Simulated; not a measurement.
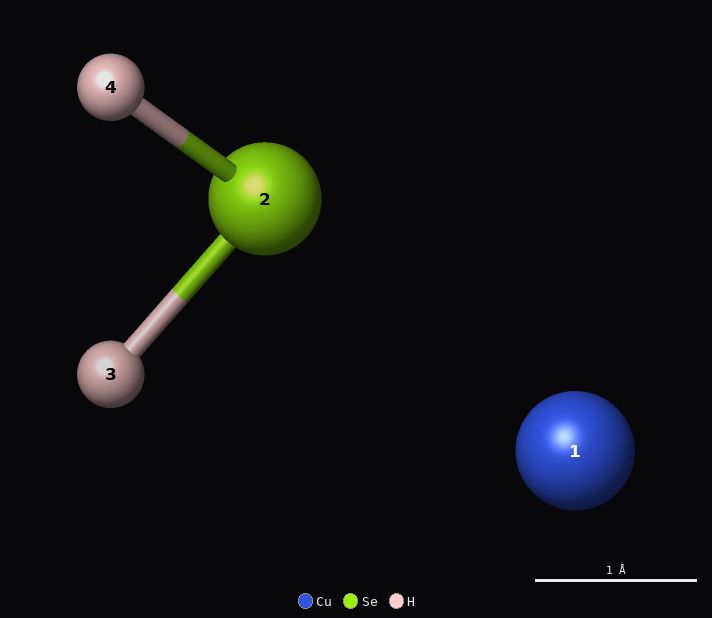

Source: calculation with the program.

The atoms are numbered. Charge +1, singlet. Geometry: a pair of rigid molecules at a changed separation.

Which atoms are bonded, and how long are the bonds?

```tsv
bond	length (Å)
Se2–H3	1.475
Se2–H4	1.475
```

Cost: the PBE-D4/def2-TZVPPD run behind this (4 atoms in its input) took 2 s of wall time on 2 threads of Intel Xeon Platinum 8488C. The host was shared with other jobs. The program was a development build.
